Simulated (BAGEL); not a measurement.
**HF/def2-SVP (density fitting with cc-pvqz-jkfit) run of C2H3Cl3 (1,1,2-trichloroethane)**

Aim: the energy change on altering one bond length of C2H3Cl3 (1,1,2-trichloroethane) at HF/def2-SVP (density fitting with cc-pvqz-jkfit), from 2 runs. 

The results are computed with BAGEL 1.2.2.

6 further runs of the same task are left out: 6 that didn't finish.

## 1. Starting point

C2H3Cl3 has 8 atoms, charge 0, and is taken as a singlet. As SMILES, `ClCC(Cl)Cl`. The coordinates come from a PBE0-D4/def2-TZVP relaxation. This is one conformer, not always the lowest.

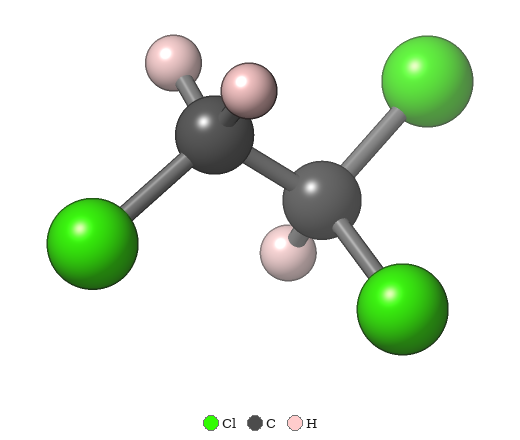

Viewed from a chosen angle; chlorine green, carbon dark grey, hydrogen pink.

## 2. A single-point energy at HF/def2-SVP (density fitting with cc-pvqz-jkfit)

Input file hf.json:

```json
{ "bagel": [

{
  "title": "molecule",
  "basis": "svp",
  "df_basis": "cc-pvqz-jkfit",
  "angstrom": true,
  "geometry": [
    { "atom": "Cl", "xyz": [   -1.675740,   -1.047510,    0.874310 ] },
    { "atom": "C", "xyz": [   -0.760160,    0.199870,    0.011480 ] },
    { "atom": "C", "xyz": [    0.694480,   -0.183730,   -0.121540 ] },
    { "atom": "Cl", "xyz": [    1.509660,   -0.229700,    1.442780 ] },
    { "atom": "Cl", "xyz": [    1.472470,    0.987920,   -1.205610 ] },
    { "atom": "H", "xyz": [   -1.194200,    0.300290,   -0.982150 ] },
    { "atom": "H", "xyz": [   -0.857800,    1.138580,    0.554200 ] },
    { "atom": "H", "xyz": [    0.811260,   -1.165710,   -0.573470 ] }
  ]
},
{ "title": "hf" },
{ "title": "print", "file": "orbitals.molden", "orbitals": true }

]}
```

Run with:

```
BAGEL_NUM_THREADS=1 BAGEL hf.json > hf.out
```

The program printed:

```text
* using 1 threads per process

  ===============================================================
  ===============================================================

  *** Geometry ***

  { "atom" : "Cl", "xyz" : [     -3.166690,     -1.979507,      1.652206 ] },
  { "atom" : "C", "xyz" : [     -1.436494,      0.377700,      0.021694 ] },
  { "atom" : "C", "xyz" : [      1.312377,     -0.347199,     -0.229677 ] },
  { "atom" : "Cl", "xyz" : [      2.852844,     -0.434070,      2.726459 ] },
  { "atom" : "Cl", "xyz" : [      2.782565,      1.866898,     -2.278273 ] },
  { "atom" : "H", "xyz" : [     -2.256711,      0.567466,     -1.855995 ] },
  { "atom" : "H", "xyz" : [     -1.621007,      2.151604,      1.047286 ] },
  { "atom" : "H", "xyz" : [      1.533059,     -2.202873,     -1.083701 ] },

  Number of auxiliary basis functions:      809

  Since a DF basis is specified, we compute 2- and 3-index integrals:
    o Being stored without compression. Storage requirement is 0.061 GB

  Number of basis functions:       97
  Number of electrons      :       66

    * METHOD: MOLECULE                             0.83

  *** RHF ***

  === Nuclear Repulsion ===
   342.3267611201

      * DIIS with orbital gradients will be used.

  === RHF iteration (svp) ===
      0      -1455.40973929          0.00782174           0.32
      1      -1455.46484050          0.00316779           0.30
      2      -1455.47205427          0.00139261           0.24
      3      -1455.47366302          0.00021831           0.30
      4      -1455.47371511          0.00006961           0.30
      5      -1455.47372277          0.00002626           0.27
      6      -1455.47372387          0.00000637           0.27
      7      -1455.47372395          0.00000182           0.30
      8      -1455.47372396          0.00000074           0.30
      9      -1455.47372396          0.00000026           0.25
     10      -1455.47372396          0.00000007           0.30
     11      -1455.47372396          0.00000003           0.30
     12      -1455.47372396          0.00000001           0.26
     13      -1455.47372396          0.00000000           0.29
    * SCF iteration converged.

    * Permanent dipole moment:
           (    0.246283,    -0.096431,     0.501836) a.u.

    * METHOD: HF                                   4.37

    * METHOD: PRINT                                0.02

  ===============================================================
```

Wall time 5.4 s (1 thread of Arm Neoverse V2, shared host); peak memory 0.22 GiB.

## 3. The distorted shape at the same level

Input file input.json:

```json
{ "bagel" : [

{
  "title" : "molecule",
  "basis" : "svp",
  "df_basis" : "cc-pvqz-jkfit",
  "angstrom" : "true",
  "geometry" : [
    { "atom" : "Cl", "xyz" : [      -1.815876,       0.130865,       1.416626 ] },
    { "atom" : "C", "xyz" : [      -0.900296,       1.378245,       0.553796 ] },
    { "atom" : "C", "xyz" : [       0.554344,       0.994645,       0.420776 ] },
    { "atom" : "Cl", "xyz" : [       1.369524,       0.948675,       1.985096 ] },
    { "atom" : "Cl", "xyz" : [       1.332334,       2.166295,      -0.663294 ] },
    { "atom" : "H", "xyz" : [      -1.334336,       1.478665,      -0.439834 ] },
    { "atom" : "H", "xyz" : [      -0.997936,       2.316955,       1.096516 ] },
    { "atom" : "H", "xyz" : [       0.811260,      -1.165710,      -0.573470 ] }
  ]
},

{ "title" : "hf" },

{ "title" : "print", "file" : "orbitals.molden", "orbitals" : "true" }

]}
```

Run with:

```
BAGEL_NUM_THREADS=1 BAGEL input.json > input.out
```

The program printed:

```text
* using 1 threads per process

  ===============================================================
  ===============================================================

  *** Geometry ***

  { "atom" : "Cl", "xyz" : [     -3.431508,      0.247299,      2.677035 ] },
  { "atom" : "C", "xyz" : [     -1.701313,      2.604506,      1.046523 ] },
  { "atom" : "C", "xyz" : [      1.047558,      1.879607,      0.795151 ] },
  { "atom" : "Cl", "xyz" : [      2.588025,      1.792736,      3.751288 ] },
  { "atom" : "Cl", "xyz" : [      2.517746,      4.093704,     -1.253444 ] },
  { "atom" : "H", "xyz" : [     -2.521530,      2.794272,     -0.831166 ] },
  { "atom" : "H", "xyz" : [     -1.885826,      4.378410,      2.072115 ] },
  { "atom" : "H", "xyz" : [      1.533059,     -2.202873,     -1.083701 ] },

  Number of auxiliary basis functions:      809

  Since a DF basis is specified, we compute 2- and 3-index integrals:
    o Being stored without compression. Storage requirement is 0.061 GB

  Number of basis functions:       97
  Number of electrons      :       66

    * METHOD: MOLECULE                             0.78

  *** RHF ***

  === Nuclear Repulsion ===
   337.1841737526

      * DIIS with orbital gradients will be used.

  === RHF iteration (svp) ===
      0      -1455.18459665          0.00855876           0.31
      1      -1455.23608162          0.00562530           0.26
      2      -1455.25869364          0.00198844           0.29
      3      -1455.26257949          0.00037389           0.30
      4      -1455.26281346          0.00013763           0.29
      5      -1455.26285692          0.00004951           0.25
      6      -1455.26286332          0.00001366           0.30
      7      -1455.26286378          0.00000398           0.30
      8      -1455.26286381          0.00000246           0.24
      9      -1455.26286382          0.00000104           0.30
     10      -1455.26286382          0.00000025           0.30
     11      -1455.26286382          0.00000011           0.26
     12      -1455.26286382          0.00000005           0.28
     13      -1455.26286382          0.00000002           0.30
     14      -1455.26286382          0.00000001           0.29
    * SCF iteration converged.

    * Permanent dipole moment:
           (    0.232673,    -0.693481,     0.198011) a.u.

    * METHOD: HF                                   4.66

    * METHOD: PRINT                                0.02

  ===============================================================
```

Run time: 5.7 s. Hardware: 1 thread of Arm Neoverse V2, shared host; peak memory 0.22 GiB.

## 4. Outcome

Level: HF/def2-SVP (density fitting with cc-pvqz-jkfit).

| quantity | value |
| --- | --- |
| first shape: total energy | -1455.47372 Eh |
| first shape: dipole moment | 1.44 D |
| first shape: HOMO energy | -11.99 eV |
| first shape: LUMO energy | 4.47 eV |
| first shape: HOMO–LUMO gap | 16.45 eV |
| distorted shape: total energy | -1455.26286 Eh |
| distorted shape: dipole moment | 1.93 D |
| distorted shape: HOMO energy | -9.34 eV |
| distorted shape: LUMO energy | -0.67 eV |
| distorted shape: HOMO–LUMO gap | 8.68 eV |
| energy change with the C3–H8 bond stretched from 1.087 to 2.392 Å | 5.738 eV |

One bond (distorted shape) is far stretched, which a spin-restricted single reference describes badly; a broken-symmetry solution may lie lower. With the C3–H8 bond stretched from 1.087 to 2.392 Å the energy rises by 5.74 eV (554 kJ/mol). The first shape isn't relaxed at this level, so the change isn't measured from a minimum. A restricted reference can't describe the breaking bond well at this length.
